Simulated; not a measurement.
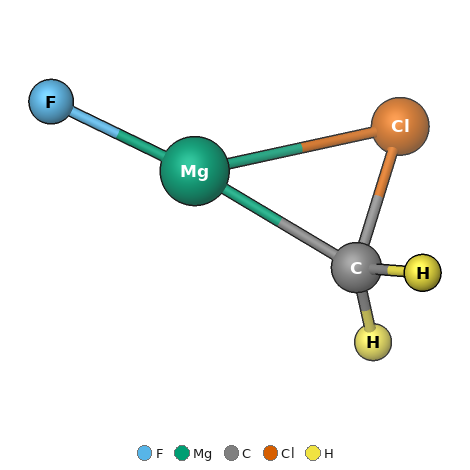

Depth is shown by fading: the farther an atom, the more it takes the colour of the background. Computed geometry: PBE0-D4/def2-TZVP optimisation. No frequency run is at hand to confirm it as a minimum.

### List the symmetry elements and name the point group.

It has 1 mirror plane, so the point group is Cs. The group has 2 operations. The geometry is achiral, and symmetry allows a dipole moment.

Time and hardware: the PBE0-D4/def2-TZVP run behind this (6 atoms in its input) took 18 s (wall time) on 2 threads of Arm Neoverse V2. The host was shared, and the program was a development build.
